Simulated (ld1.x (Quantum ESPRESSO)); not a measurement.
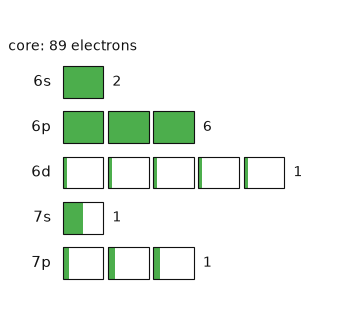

*The valence shells of the reference configuration: a box for each of the 2l + 1 orbitals, shaded by the share of the shell that is filled, with the electron count at the right.*

# Run report: Fm, pseudopotential generation

System: fermium (Fm, Z = 100), core [Xe] 4f14 5d10 5f11, reference valence 6s2 6p6 6d1 7s1 7p1, valence charge 11.
Method: PAW potential, BLYP, scalar-relativistic, made with ld1.x (Quantum ESPRESSO) 7.5.

**Input file**
```
 &input
   title='Fm', zed=100., rel=1, dft='BLYP', iswitch=3,
   config='[Rn] 5f11 6d1 7s1 7p1',
   nld=3, rlderiv=4.75, eminld=-7.0, emaxld=5.0, deld=0.02
 /
 &inputp
   pseudotype=3, lpaw=.true., tm=.true., lloc=-2, rcloc=4.36,
   nlcc=.false.,
   which_augfun='BESSEL', rmatch_augfun=1.50,
   file_pseudopw='Fm.UPF', file_wfcaegen='ae.wfc', file_wfcncgen='nc.wfc', file_beta='beta', file_chi='chi', file_wfcusgen='us.wfc'
 /
6
6S  1  0   2.00   0.00  1.60  1.95  0.0
7S  2  0   1.00   0.00  1.60  1.95  0.0
6P  2  1   6.00   0.00  2.85  3.00  0.0
7P  3  1   1.00   0.00  2.85  3.00  0.0
6D  3  2   1.00   0.00  3.15  4.25  0.0
6D  3  2   0.00   0.10  3.15  4.25  0.0
 &test
   configts(1)='6s2 6p6 6d1 7s1 7p1'
 /
```

Hardware: 1 CPU thread, shared host.

Launched with:
```bash
ld1.x < Fm.in > Fm.out
```

**Log**
```
     Program LD1 v.7.5
     --------------------------- All-electron run ----------------------------

     Fm
     scalar relativistic calculation

     atomic number is100.00
     dft =BLYP   lsd =0 sic =0 latt =0  beta=0.20 tr2=1.0E-14
     Exchange-correlation= BLYP
                           (   1   3   1   3   0   0   0)
     mesh =1297 r(mesh) =  98.97129 a.u. xmin = -7.00 dx = 0.01250
     1 Ry =  13.60569312 eV, c = 137.03599908

     n l     nl                  e(Ry)          e(Ha)          e(eV)
     1 0     1S 1( 2.00)    -10511.2033     -5255.6017   -143012.2068
     2 0     2S 1( 2.00)     -2031.3990     -1015.6995    -27638.5916
     2 1     2P 1( 6.00)     -1628.2580      -814.1290    -22153.5791
     3 0     3S 1( 2.00)      -526.4459      -263.2230     -7162.6615
     3 1     3P 1( 6.00)      -416.8140      -208.4070     -5671.0433
     4 0     4S 1( 2.00)      -140.7107       -70.3553     -1914.4665
     4 1     4P 1( 6.00)      -105.0881       -52.5441     -1429.7969
     3 2     3D 1(10.00)      -334.7167      -167.3584     -4554.0531
     5 0     5S 1( 2.00)       -32.6978       -16.3489      -444.8761
     5 1     5P 1( 6.00)       -21.2765       -10.6383      -289.4821
     4 2     4D 1(10.00)       -73.8146       -36.9073     -1004.2981
     6 0     6S 1( 2.00)        -4.8391        -2.4196       -65.8400
     5 2     5D 1(10.00)       -10.5567        -5.2784      -143.6318
     4 3     4F 1(14.00)       -42.1845       -21.0922      -573.9493
     6 1     6P 1( 6.00)        -2.1826        -1.0913       -29.6951
     5 3     5F 1(11.00)        -0.8214        -0.4107       -11.1753
     6 2     6D 1( 1.00)        -0.2037        -0.1019        -2.7717
     7 0     7S 1( 1.00)        -0.4322        -0.2161        -5.8799
     7 1     7P 1( 1.00)        -0.1243        -0.0621        -1.6908

     final scf error:  7.2E-15 reached in  29 iterations

     Etot =  -69469.380732 Ry,  -34734.690366 Ha, -945179.075679 eV

     Ekin =   85386.523130 Ry,   42693.261565 Ha, 1161742.830552 eV
     Encl = -179232.276645 Ry,  -89616.138323 Ha,-2438579.353773 eV
     Eh   =   25480.186316 Ry,   12740.093158 Ha,  346675.595736 eV
     Exc  =   -1103.813533 Ry,    -551.906766 Ha,  -15018.148194 eV

     normalization and overlap integrals

     s(1S/1S) =  1.000000  <r> =   0.0120  <r2> =    0.0002  r(max) =   0.0069
     s(2S/2S) =  1.000000  <r> =   0.0502  <r2> =    0.0030  r(max) =   0.0421
     s(2P/2P) =  1.000000  <r> =   0.0481  <r2> =    0.0028  r(max) =   0.0372
     s(3S/3S) =  1.000000  <r> =   0.1299  <r2> =    0.0194  r(max) =   0.1203
     s(3P/3P) =  1.000000  <r> =   0.1364  <r2> =    0.0216  r(max) =   0.1249
     s(4S/4S) =  1.000000  <r> =   0.2790  <r2> =    0.0878  r(max) =   0.2678
     s(4P/4P) =  1.000000  <r> =   0.3048  <r2> =    0.1054  r(max) =   0.2886
     s(3D/3D) =  1.000000  <r> =   0.1247  <r2> =    0.0181  r(max) =   0.1023
     s(5S/5S) =  1.000000  <r> =   0.5657  <r2> =    0.3577  r(max) =   0.5392
     s(5P/5P) =  1.000000  <r> =   0.6427  <r2> =    0.4636  r(max) =   0.6110
     s(4D/4D) =  1.000000  <r> =   0.3149  <r2> =    0.1139  r(max) =   0.2922
     s(6S/6S) =  1.000000  <r> =   1.2391  <r2> =    1.7162  r(max) =   1.1273
     s(5D/5D) =  1.000000  <r> =   0.7417  <r2> =    0.6245  r(max) =   0.6753
     s(4F/4F) =  1.000000  <r> =   0.3047  <r2> =    0.1078  r(max) =   0.2484
     s(6P/6P) =  1.000000  <r> =   1.5760  <r2> =    2.8036  r(max) =   1.3769
     s(5F/5F) =  1.000000  <r> =   1.0765  <r2> =    1.4214  r(max) =   0.8248
     s(6D/6D) =  1.000000  <r> =   2.9858  <r2> =   10.8978  r(max) =   2.1326
     s(7S/7S) =  1.000000  <r> =   3.4980  <r2> =   13.8756  r(max) =   2.9515
     s(7P/7P) =  1.000000  <r> =   5.5205  <r2> =   35.1878  r(max) =   4.4586

     ------------------------ End of All-electron run ------------------------

     --------------------- Generating PAW atomic setup --------------------

      Generating local potential from pseudized AE potential:
      Matching radius rcloc =   4.3600
      Enforcing V''(0)=0 (lloc=-2)

      Local pseudo, rcloc= 4.348 Estimated cut-off energy=     1.65 Ry

      Computing core charge for PAW:

       r > 1.14 : true rho core
       r < 1.14 : rho core = a sin(br)/r    a=  22.89  b=   2.29

      Integrated core pseudo-charge :  16.86
      Wfc-us  6S rcutus= 1.954  Estimated cut-off energy=    14.56 Ry
      Wfc-us  7S rcutus= 1.954  Estimated cut-off energy=    29.02 Ry
      Wfc-us  6P rcutus= 2.989  Estimated cut-off energy=     9.93 Ry
      Wfc-us  7P rcutus= 2.989  Estimated cut-off energy=    18.57 Ry
      Wfc-us  6D rcutus= 4.241  Estimated cut-off energy=     6.53 Ry
      Wfc-us  6D rcutus= 4.241  Estimated cut-off energy=    11.05 Ry

     Required augmentation: BESSEL   radius:    1.500000
     Suggested rho cutoff for augmentation:  43.96 Ry

     Estimated PAW energy =-1164.525468 Ryd

     The PAW screened D coefficients
    -6.47953    -1.64288     0.00000     0.00000     0.00000     0.00000
    -1.64288    -1.16440     0.00000     0.00000     0.00000     0.00000
     0.00000     0.00000    -2.65993    -0.80463     0.00000     0.00000
     0.00000     0.00000    -0.80463    -1.47043     0.00000     0.00000
     0.00000     0.00000     0.00000     0.00000    -0.40573    -0.31138
     0.00000     0.00000     0.00000     0.00000    -0.31138    -0.41166

     The PAW descreened D coefficients (US)
    -4.95135    -1.33469     0.00000     0.00000     0.00000     0.00000
    -1.33469    -1.04388     0.00000     0.00000     0.00000     0.00000
     0.00000     0.00000     0.29873    -1.44985     0.00000     0.00000
     0.00000     0.00000    -1.44985    -2.43673     0.00000     0.00000
     0.00000     0.00000     0.00000     0.00000     1.93431     0.48778
     0.00000     0.00000     0.00000     0.00000     0.48778    -0.50695

     ------------------- End of pseudopotential generation -------------------

     --------------------------- All-electron run ----------------------------

     Fm
     scalar relativistic calculation

     atomic number is100.00
     dft = SLA  LYP  B88  BLYP   lsd =0 sic =0 latt =0  beta=0.20 tr2=1.0E-14
     Exchange-correlation=  SLA  LYP  B88  BLYP
                           (   1   3   1   3   0   0   0)
     mesh =1297 r(mesh) =  98.97129 a.u. xmin = -7.00 dx = 0.01250
     1 Ry =  13.60569312 eV, c = 137.03599908

     n l     nl                  e(Ry)          e(Ha)          e(eV)
     1 0     1S 1( 2.00)    -10511.2033     -5255.6017   -143012.2068
     2 0     2S 1( 2.00)     -2031.3990     -1015.6995    -27638.5916
     2 1     2P 1( 6.00)     -1628.2580      -814.1290    -22153.5791
     3 0     3S 1( 2.00)      -526.4459      -263.2230     -7162.6615
     3 1     3P 1( 6.00)      -416.8140      -208.4070     -5671.0433
     4 0     4S 1( 2.00)      -140.7107       -70.3553     -1914.4665
     4 1     4P 1( 6.00)      -105.0881       -52.5441     -1429.7969
     3 2     3D 1(10.00)      -334.7167      -167.3584     -4554.0531
     5 0     5S 1( 2.00)       -32.6978       -16.3489      -444.8761
     5 1     5P 1( 6.00)       -21.2765       -10.6383      -289.4821
     4 2     4D 1(10.00)       -73.8146       -36.9073     -1004.2981
     6 0     6S 1( 2.00)        -4.8391        -2.4196       -65.8400
     5 2     5D 1(10.00)       -10.5567        -5.2784      -143.6318
     4 3     4F 1(14.00)       -42.1845       -21.0922      -573.9493
     6 1     6P 1( 6.00)        -2.1826        -1.0913       -29.6951
     5 3     5F 1(11.00)        -0.8214        -0.4107       -11.1753
     6 2     6D 1( 1.00)        -0.2037        -0.1019        -2.7717
     7 0     7S 1( 1.00)        -0.4322        -0.2161        -5.8799
     7 1     7P 1( 1.00)        -0.1243        -0.0621        -1.6908

     final scf error:  7.2E-15 reached in  29 iterations

     Etot =  -69469.380732 Ry,  -34734.690366 Ha, -945179.075679 eV

     Ekin =   85386.523130 Ry,   42693.261565 Ha, 1161742.830552 eV
     Encl = -179232.276645 Ry,  -89616.138323 Ha,-2438579.353773 eV
     Eh   =   25480.186316 Ry,   12740.093158 Ha,  346675.595736 eV
     Exc  =   -1103.813533 Ry,    -551.906766 Ha,  -15018.148194 eV

     normalization and overlap integrals

     s(1S/1S) =  1.000000  <r> =   0.0120  <r2> =    0.0002  r(max) =   0.0069
     s(2S/2S) =  1.000000  <r> =   0.0502  <r2> =    0.0030  r(max) =   0.0421
     s(2P/2P) =  1.000000  <r> =   0.0481  <r2> =    0.0028  r(max) =   0.0372
     s(3S/3S) =  1.000000  <r> =   0.1299  <r2> =    0.0194  r(max) =   0.1203
     s(3P/3P) =  1.000000  <r> =   0.1364  <r2> =    0.0216  r(max) =   0.1249
     s(4S/4S) =  1.000000  <r> =   0.2790  <r2> =    0.0878  r(max) =   0.2678
     s(4P/4P) =  1.000000  <r> =   0.3048  <r2> =    0.1054  r(max) =   0.2886
     s(3D/3D) =  1.000000  <r> =   0.1247  <r2> =    0.0181  r(max) =   0.1023
     s(5S/5S) =  1.000000  <r> =   0.5657  <r2> =    0.3577  r(max) =   0.5392
     s(5P/5P) =  1.000000  <r> =   0.6427  <r2> =    0.4636  r(max) =   0.6110
     s(4D/4D) =  1.000000  <r> =   0.3149  <r2> =    0.1139  r(max) =   0.2922
     s(6S/6S) =  1.000000  <r> =   1.2391  <r2> =    1.7162  r(max) =   1.1273
     s(5D/5D) =  1.000000  <r> =   0.7417  <r2> =    0.6245  r(max) =   0.6753
     s(4F/4F) =  1.000000  <r> =   0.3047  <r2> =    0.1078  r(max) =   0.2484
     s(6P/6P) =  1.000000  <r> =   1.5760  <r2> =    2.8036  r(max) =   1.3769
     s(5F/5F) =  1.000000  <r> =   1.0765  <r2> =    1.4214  r(max) =   0.8248
     s(6D/6D) =  1.000000  <r> =   2.9858  <r2> =   10.8978  r(max) =   2.1326
     s(7S/7S) =  1.000000  <r> =   3.4980  <r2> =   13.8756  r(max) =   2.9515
     s(7P/7P) =  1.000000  <r> =   5.5205  <r2> =   35.1878  r(max) =   4.4586

     ------------------------ End of All-electron run ------------------------

     Computing logarithmic derivative in   4.77598

       Warning: n=1, l=0 expected 0 nodes, found 1
       Setting wfc to zero for this iteration
       (This warning will only be printed once per wavefunction)

       Zero norm: self consistency problem; state:  1 (l=  0, j=0.0)
       Zero norm: self consistency problem; state:  1 (l=  0, j=0.0)
       Zero norm: self consistency problem; state:  1 (l=  0, j=0.0)
       Zero norm: self consistency problem; state:  1 (l=  0, j=0.0)
       Zero norm: self consistency problem; state:  1 (l=  0, j=0.0)
       Zero norm: self consistency problem; state:  1 (l=  0, j=0.0)
       Zero norm: self consistency problem; state:  1 (l=  0, j=0.0)
       Zero norm: self consistency problem; state:  1 (l=  0, j=0.0)
       Zero norm: self consistency problem; state:  1 (l=  0, j=0.0)
       Zero norm: self consistency problem; state:  1 (l=  0, j=0.0)
       Zero norm: self consistency problem; state:  1 (l=  0, j=0.0)
       Zero norm: self consistency problem; state:  1 (l=  0, j=0.0)
       Zero norm: self consistency problem; state:  1 (l=  0, j=0.0)
       Zero norm: self consistency problem; state:  1 (l=  0, j=0.0)
       Zero norm: self consistency problem; state:  1 (l=  0, j=0.0)
       Zero norm: self consistency problem; state:  1 (l=  0, j=0.0)
       Zero norm: self consistency problem; state:  1 (l=  0, j=0.0)
       Zero norm: self consistency problem; state:  1 (l=  0, j=0.0)
       Zero norm: self consistency problem; state:  1 (l=  0, j=0.0)
       Zero norm: self consistency problem; state:  1 (l=  0, j=0.0)
       Zero norm: self consistency problem; state:  1 (l=  0, j=0.0)
       Zero norm: self consistency problem; state:  1 (l=  0, j=0.0)
       Zero norm: self consistency problem; state:  1 (l=  0, j=0.0)
       Zero norm: self consistency problem; state:  1 (l=  0, j=0.0)
       Zero norm: self consistency problem; state:  1 (l=  0, j=0.0)
       Zero norm: self consistency problem; state:  1 (l=  0, j=0.0)
       Zero norm: self consistency problem; state:  1 (l=  0, j=0.0)
       Zero norm: self consistency problem; state:  1 (l=  0, j=0.0)
       Zero norm: self consistency problem; state:  1 (l=  0, j=0.0)
       Zero norm: self consistency problem; state:  1 (l=  0, j=0.0)
       Zero norm: self consistency problem; state:  1 (l=  0, j=0.0)
       Zero norm: self consistency problem; state:  1 (l=  0, j=0.0)
       Zero norm: self consistency problem; state:  1 (l=  0, j=0.0)
       Zero norm: self consistency problem; state:  1 (l=  0, j=0.0)
       Zero norm: self consistency problem; state:  1 (l=  0, j=0.0)
       Zero norm: self consistency problem; state:  1 (l=  0, j=0.0)
       Zero norm: self consistency problem; state:  1 (l=  0, j=0.0)
       Zero norm: self consistency problem; state:  1 (l=  0, j=0.0)
       Zero norm: self consistency problem; state:  1 (l=  0, j=0.0)
       Zero norm: self consistency problem; state:  1 (l=  0, j=0.0)
       Zero norm: self consistency problem; state:  1 (l=  0, j=0.0)
       Zero norm: self consistency problem; state:  1 (l=  0, j=0.0)
       Zero norm: self consistency problem; state:  1 (l=  0, j=0.0)
       Zero norm: self consistency problem; state:  1 (l=  0, j=0.0)
       Zero norm: self consistency problem; state:  1 (l=  0, j=0.0)
       Zero norm: self consistency problem; state:  1 (l=  0, j=0.0)
       Zero norm: self consistency problem; state:  1 (l=  0, j=0.0)
       Zero norm: self consistency problem; state:  1 (l=  0, j=0.0)
       Zero norm: self consistency problem; state:  1 (l=  0, j=0.0)
       Zero norm: self consistency problem; state:  1 (l=  0, j=0.0)
       Zero norm: self consistency problem; state:  1 (l=  0, j=0.0)
     Message from routine run_pseudo:
     Warning: convergence not achieved
       Zero norm: self consistency problem; state:  1 (l=  0, j=0.0)
     Computing logarithmic derivative in   4.77598
     Computing the partial wave expansion
     R is outside the sphere for l=    0 j= 0.00
     R is outside the sphere for l=    0 j= 0.00
     R is outside the sphere for l=    1 j= 0.00
     R is outside the sphere for l=    1 j= 0.00
     R is outside the sphere for l=    2 j= 0.00
     R is outside the sphere for l=    2 j= 0.00

     ---------------------- Testing the pseudopotential ----------------------

     Fm
     scalar relativistic calculation

     atomic number is100.00   valence charge is 11.00
     dft = SLA  LYP  B88  BLYP   lsd =0 sic =0 latt =0  beta=0.20 tr2=1.0E-14
     mesh =1297 r(mesh) =  98.97129 xmin = -7.00 dx = 0.01250

     n l     nl             e AE (Ry)        e PS (Ry)    De AE-PS (Ry)
     1 0     6S   1( 2.00)       -4.83915       -4.83784       -0.00130
     2 1     6P   1( 6.00)       -2.18255       -2.18152       -0.00104
     3 2     6D   1( 1.00)       -0.20372       -0.20310       -0.00062
     2 0     7S   1( 1.00)       -0.43217       -0.43177       -0.00040
     3 1     7P   1( 1.00)       -0.12427       -0.12458        0.00031

     eps = 1.1E+01  iter =201

     Etot =  -69469.380732 Ry,  -34734.690366 Ha, -945179.075679 eV
     Etotps = -1143.090602 Ry,    -571.545301 Ha,  -15552.539939 eV

     Ekin =     138.445756 Ry,      69.222878 Ha,    1883.650467 eV
     Encl =    -216.391286 Ry,    -108.195643 Ha,   -2944.153426 eV
     Ehrt =      33.619600 Ry,      16.809800 Ha,     457.417960 eV
     Ecxc =   -1098.764672 Ry,    -549.382336 Ha,  -14949.454940 eV

     ---------------------- End of pseudopotential test ----------------------
```

**What the run reported**

- outcome: not converged
- wall time: 1.7 s

**Diagnosis**

The pseudo-atom did not reach self-consistency. The open f shell is frozen into the core, so the potential fits one valence alone and carries no f magnetism.
